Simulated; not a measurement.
# TiZn: one candidate structure

Aim: relax TiZn from this start, cinnabar type (P3_221, No. 154), and see where it ends.

Method: DFT PBE, scalar-relativistic, plane waves, PAW.

### Step 1. The starting structure

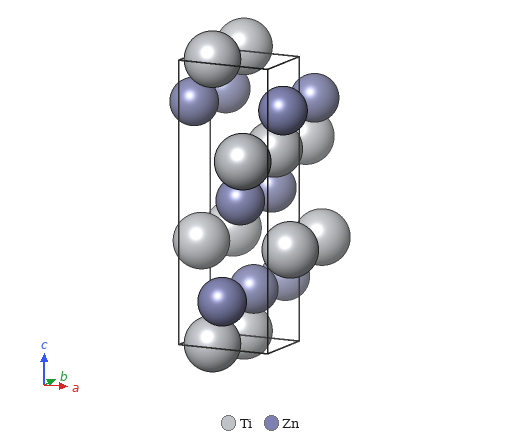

The starting structure, seen slightly off an axis (titanium light grey, zinc blue). 1×2×1 cells are drawn. Atoms on the faces are drawn again on the opposite ones.

Structure file:

```
Ti Zn
1.0
     3.59919    0.00000    0.00000
    -1.79960    3.11699    0.00000
     0.00000    0.00000    8.24558
Ti Zn
3 3
Direct
  0.71980 0.00000 0.66667
  0.00000 0.71980 0.33333
  0.28020 0.28020 0.00000
  0.48890 0.00000 0.16667
  0.00000 0.48890 0.83333
  0.51110 0.51110 0.50000
```

### Step 2. Probe: one point at the start

The input, input.yaml:

```yaml
crystal:
  lattice:
    - [3.5991932067, 0.0, 0.0]
    - [-1.7995966034, 3.1169927501, 0.0]
    - [0.0, 0.0, 8.2455782641]
  atoms:
    - { symbol: Ti, position: [0.7198, 0.0, 0.6666666667] }
    - { symbol: Ti, position: [0.0, 0.7198, 0.3333333333] }
    - { symbol: Ti, position: [0.2802, 0.2802, 0.0] }
    - { symbol: Zn, position: [0.4889, 0.0, 0.1666666667] }
    - { symbol: Zn, position: [0.0, 0.4889, 0.8333333333] }
    - { symbol: Zn, position: [0.5111, 0.5111, 0.5] }
basis:
  ecutwfc: 420
kpoints:
  mp_grid: { grid: [6, 6, 2] }
hamiltonian:
  xc: pbe
scf:
  occupations: { method: gaussian, width: 0.1 }
  lower_state_search: "off"
output:
  forces: true
  stress: true
  eigenvalues: true
```

On the command line:

```console
$ dft run input.yaml --threads 1 --pin off --max-ram 2560MiB --backend cpu --events-out ev --progress --plain --runs-dir out
```

The program printed, shortened:

```text
[...]
SCF converged after 7 iterations
Free energy (F): -17447.471914 eV
[...]
E sigma→0 (E₀):  -17447.451337 eV
Entropy (-TS):   -0.041153 eV (-6.859 meV/atom)
Fermi energy:    12.806269 eV
[...]
--- Forces (eV/Å), atoms counted from 1 ---
  atom   1  Ti    -0.75481337    -0.00000000     0.00000000
  atom   2  Ti     0.37740669    -0.65368755    -0.00000000
  atom   3  Ti     0.37740669     0.65368755     0.00000000
  atom   4  Zn     7.40592575     0.00000000     0.00000000
  atom   5  Zn    -3.70296288     6.41371984     0.00000000
  atom   6  Zn    -3.70296288    -6.41371984    -0.00000000
[...]
--- Stress (GPa, compression-positive) ---
       28.327620       0.000000      -0.000000
        0.000000      28.327620       0.000000
        0.000000       0.000000      50.069382
  P = ⅓ Tr σ = 35.5749 GPa (355.749 kbar)
--- Band table (eV; the first three rows and the last of 14) ---
[...]
```

Run time: 5.2 s. Hardware: 1 thread of Arm Neoverse V2, shared host; peak memory 0.33 GiB.

The probe gives pressure 35.6 GPa, largest force 7.41 eV/Å, gap on this mesh none (metal). With stress or forces this large, a rough relaxation on a coarse mesh goes ahead of the careful one.

(Part 1 of 3 ends here.)
